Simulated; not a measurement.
# CBrCuO (SMILES O=[C+][Cu-][Br]): what the fields show

The calculation's input:

```
crystal:
  periodic: [false, false, false]
  atoms:
    - {symbol: C, position_ang: [0.000000, 0.000000, -1.156357]}
    - {symbol: Br, position_ang: [0.000000, 0.000000, 2.826792]}
    - {symbol: Cu, position_ang: [0.000000, 0.000000, 0.625380]}
    - {symbol: O, position_ang: [0.000000, 0.000000, -2.295814]}
basis:
  gaussian: {orbitals: def2-TZVPD}
hamiltonian: {xc: pbe0}
output: {forces: true, orbitals: {seedname: orbitals}}
```

Launched as:

```sh
dft run input.yaml --threads 2 --pin off --max-ram 4350MiB --events-out events.jsonl --progress --plain --runs-dir runs
```

Geometry: r2SCAN-D4/def2-SVP.

Theory: isolated molecule in a Gaussian basis; Kohn-Sham density functional theory, functional PBE0.

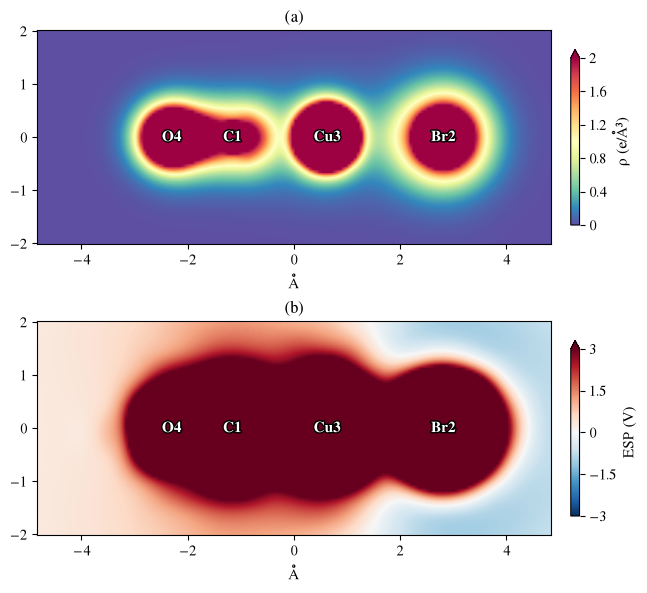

Figure 1. (a) electron density; (b) molecular electrostatic potential on a plane that holds the molecular axis.

Read the bonding off the picture.

The section cuts through C, Br, Cu and O sites. C–O (1.14 Å): ρ at the midpoint is about 4.1 e/Å³. C–Cu (1.78 Å): ρ at the midpoint is about 0.96 e/Å³. Cu–Br (2.20 Å): the density is about 0.7 e/Å³ at the midpoint. In this plane, outside the dense part of the molecule, the potential is most negative (−1.0 V) near Br2.

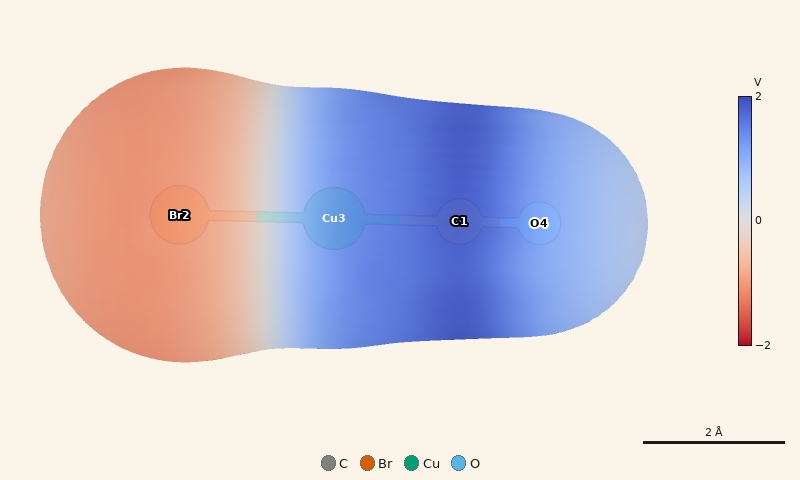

Figure 2. The molecular electrostatic potential painted on the density surface at 0.002 e/bohr³, seen at a tilt; the colour scale runs from red (negative) to blue (positive).

Which sites attract a positive test charge, and which a negative one?

A positive charge is drawn to the negative regions and a negative charge to the positive ones. The most negative region (about −1.0 V) lies over Br2, the most positive (about +1.8 V) over C1.

What dipole moment does the calculation give?

Its dipole moment is 4.56 D.

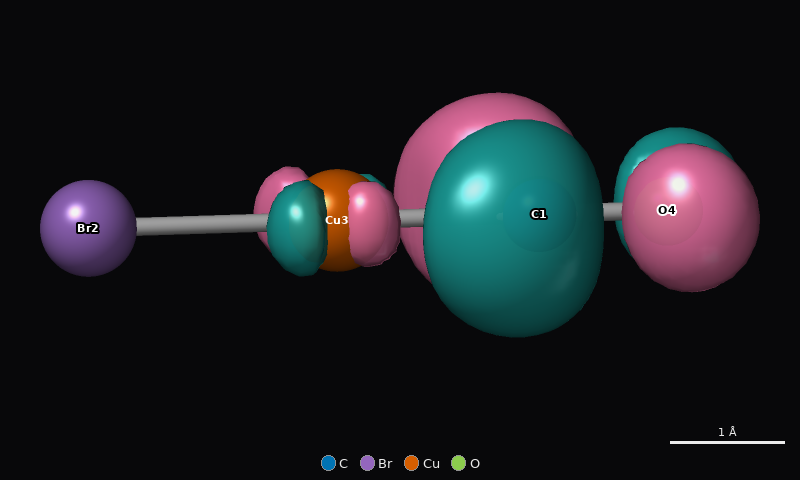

Figure 3. The LUMO at ±0.15 Å⁻³ᐟ² (teal and pink are the two phases), seen from one side.

Where does this orbital lie, and at what energy?

It lies mainly on C1 (about 50 %), O4 (about 25 %) and Cu3 (about 25 %). It is one of a degenerate set, so its orientation is arbitrary. Its energy is −2.74 eV.

The run behind this (4 atoms in its input) took 6.6 s on 2 threads of Arm Neoverse V2. The host was shared, and the program was a development build.
